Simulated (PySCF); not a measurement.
# C3H10Ge: geometry relaxation

The run: geometry relaxation of C3H10Ge, SMILES C[CH](C)[GeH3]. Method and program: PBE0-D3(BJ)/def2-SVP geometry optimisation, gas phase (PySCF 2.14.0).

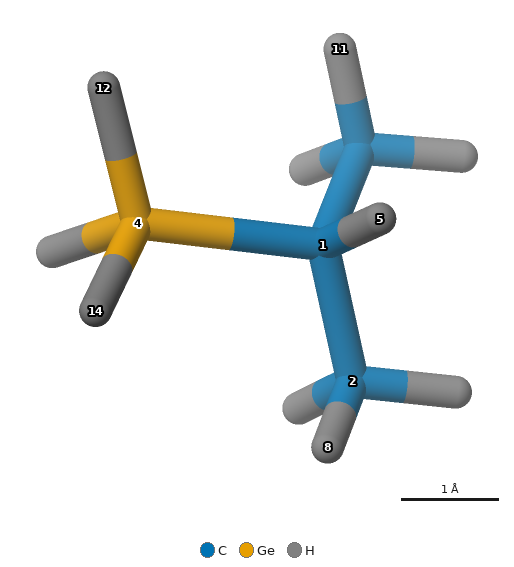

The input geometry (stick view, seen at a tilt; atoms are numbered from 1 in the order of the input). Sticks mark near contacts. Bond lengths as drawn: C–C 1.51 to 1.57 Å, C–Ge 1.98 Å, C–H 1.06 to 1.10 Å and Ge–H 1.47 to 1.55 Å.

Key numbers

| quantity | value |
| --- | --- |
| outcome | converged |
| total energy | −2196.580527 hartree |
| dipole moment | 0.85 D |
| point group | Cs |
| hardware | 1 CPU thread, shared host |
| wall time | 30 s |
| peak memory | 0.62 GiB |

Input file
```
{"job": {"xc": "PBE0", "basis": "def2-SVP", "d3": "d3bj", "grid": 2, "kind": "geom", "shake": 0.01}, "charge": 0, "multiplicity": 1}
C      0.389862     0.110199    -0.287272
C      0.336174    -1.345761    -0.667038
C     -0.764106     0.895404    -1.008427
Ge     0.261944     0.364559     1.676525
H      1.328050     0.546977    -0.619336
H      0.450571    -1.465507    -1.743321
H     -0.594553    -1.792646    -0.364954
H      1.163409    -1.874587    -0.173127
H     -0.654342     0.805239    -2.061759
H     -1.720273     0.506182    -0.693993
H     -0.717161     1.953793    -0.737410
H      0.294394     1.803567     2.091575
H     -1.091926    -0.174459     2.190742
H      1.311481    -0.347567     2.412204
```

The first line tells a small driver script what to run in PySCF; the rest is the geometry in Å.

Launched with:
```bash
OMP_NUM_THREADS=1 python <driver script> task.json out
```

Output
```
step   0  E = -2196.57311901  max force = 0.036952
step   1  E = -2196.58037309  max force = 0.005356
step   2  E = -2196.58052094  max force = 0.000534
step   3  E = -2196.58052654  max force = 0.000415
optimisation converged
```

Trajectory as extended XYZ (Å, eV, eV/Å), 4 frames, from step=0 to step=3
```
14
Properties=species:S:1:pos:R:3:forces:R:3 step=0 energy=-59771.79906
C     0.3899    0.1102   -0.2873   -1.5112   0.8670  -0.1794
C     0.3362   -1.3458   -0.6670    1.0484   0.1874   0.3185
C    -0.7641    0.8954   -1.0084    1.4545  -0.1361   1.9001
Ge    0.2619    0.3646    1.6765   -1.1552  -0.0577  -0.9120
H     1.3280    0.5470   -0.6193    0.5630   0.1800  -0.0427
H     0.4506   -1.4655   -1.7433    0.0098  -0.1406  -0.4583
H    -0.5946   -1.7927   -0.3649   -0.7631  -0.4723   0.2268
H     1.1634   -1.8746   -0.1731   -0.0223  -0.3233  -0.0719
H    -0.6543    0.8052   -2.0618    0.0165  -0.1349  -1.4222
H    -1.7203    0.5062   -0.6940   -0.7455  -0.2507   0.0783
H    -0.7172    1.9538   -0.7374   -0.1034   0.2801  -0.0473
H     0.2944    1.8036    2.0916    0.0938   0.8569   0.0707
H    -1.0919   -0.1745    2.1907   -0.0421  -0.0823  -0.1165
H     1.3115   -0.3476    2.4122    1.1568  -0.7734   0.6559
14
Properties=species:S:1:pos:R:3:forces:R:3 step=1 energy=-59771.99646
C     0.3584    0.1282   -0.2736    0.2754  -0.0616   0.0419
C     0.3692   -1.3479   -0.6530   -0.1323  -0.0245  -0.0354
C    -0.7378    0.8964   -0.9880   -0.2146   0.0738  -0.1118
Ge    0.2046    0.3442    1.6789    0.0285   0.1580   0.1457
H     1.3385    0.5638   -0.5507   -0.0882  -0.0025   0.0710
H     0.4810   -1.4741   -1.7443   -0.0022  -0.0044   0.0277
H    -0.5772   -1.8383   -0.3636    0.0495  -0.0066  -0.0274
H     1.1895   -1.8967   -0.1686    0.0399  -0.0265   0.0220
H    -0.6418    0.8004   -2.0843   -0.0021   0.0000   0.0346
H    -1.7378    0.5130   -0.7158    0.0514   0.0317  -0.0276
H    -0.7198    1.9713   -0.7487    0.0005  -0.0064   0.0030
H     0.2726    1.8503    2.0661   -0.0109  -0.2170  -0.0482
H    -1.1564   -0.2238    2.1567    0.0926   0.0317  -0.0346
H     1.3420   -0.4111    2.4122   -0.0875   0.0543  -0.0610
14
Properties=species:S:1:pos:R:3:forces:R:3 step=2 energy=-59772.00048
C     0.3593    0.1275   -0.2711    0.0041  -0.0274  -0.0149
C     0.3681   -1.3506   -0.6514   -0.0272   0.0169  -0.0055
C    -0.7420    0.8996   -0.9916   -0.0091  -0.0047  -0.0085
Ge    0.2072    0.3466    1.6814    0.0107   0.0275   0.0068
H     1.3369    0.5657   -0.5415   -0.0165   0.0087   0.0072
H     0.4830   -1.4767   -1.7415    0.0056  -0.0009   0.0004
H    -0.5763   -1.8446   -0.3667    0.0072   0.0055   0.0005
H     1.1890   -1.9002   -0.1652    0.0038   0.0007   0.0002
H    -0.6423    0.8044   -2.0867    0.0115  -0.0044   0.0092
H    -1.7422    0.5183   -0.7248    0.0145  -0.0043   0.0054
H    -0.7242    1.9742   -0.7513    0.0097  -0.0026   0.0063
H     0.2735    1.8392    2.0673    0.0011  -0.0035  -0.0025
H    -1.1461   -0.2218    2.1575   -0.0124  -0.0113   0.0065
H     1.3411   -0.4059    2.4090   -0.0031  -0.0003  -0.0112
14
Properties=species:S:1:pos:R:3:forces:R:3 step=3 energy=-59772.00063
C     0.3587    0.1271   -0.2707   -0.0013  -0.0213   0.0003
C     0.3669   -1.3501   -0.6519   -0.0001   0.0069   0.0021
C    -0.7413    0.8987   -0.9916   -0.0070   0.0080  -0.0070
Ge    0.2064    0.3479    1.6817   -0.0026   0.0028   0.0002
H     1.3353    0.5671   -0.5400    0.0028   0.0034   0.0026
H     0.4829   -1.4759   -1.7420    0.0029   0.0004  -0.0004
H    -0.5774   -1.8439   -0.3678   -0.0001   0.0018   0.0015
H     1.1877   -1.9000   -0.1656   -0.0007  -0.0014  -0.0015
H    -0.6390    0.8030   -2.0862    0.0018   0.0007   0.0008
H    -1.7409    0.5163   -0.7251    0.0002  -0.0009   0.0006
H    -0.7227    1.9729   -0.7502    0.0002  -0.0002  -0.0003
H     0.2724    1.8400    2.0669   -0.0001   0.0061  -0.0004
H    -1.1461   -0.2232    2.1599    0.0002  -0.0028   0.0017
H     1.3420   -0.4041    2.4058    0.0038  -0.0035  -0.0002
```

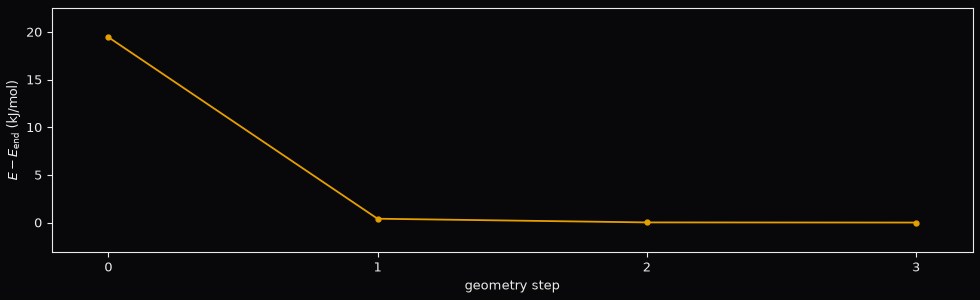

Progress of the relaxation, step by step (steps are counted from 0).

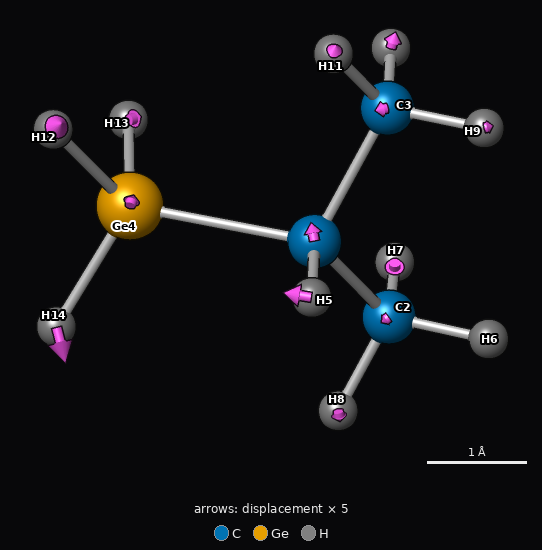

The starting structure with the displacements as pink arrows, magnified 5 times (ball-and-stick view, seen at a tilt). The two geometries are laid on each other by the best rigid fit. The atom that moves furthest after the best rigid fit is H14 (0.079 Å). By element the largest moves are H 0.079 Å, C 0.041 Å, Ge 0.031 Å. Among the contacts that change: Ge4–H14 1.466 → 1.542 Å, C1–C3 1.571 → 1.525 Å, Ge4–H12 1.498 → 1.542 Å, C3–H9 1.063 → 1.103 Å. Among the angles that change: H9–C3–H10 110.5° → 107.1°, H12–Ge4–H13 105.2° → 108.5°, C1–C2–H8 109.0° → 112.2°. Over 3 geometry steps the energy falls by 19.4 kJ/mol. Largest force component: 1.9 eV/Å at the start, 0.021 eV/Å at the end. (Atoms are counted from 1 in the order of the input.)

Hardware: one thread of Arm Neoverse V2. The machine was shared with other jobs.
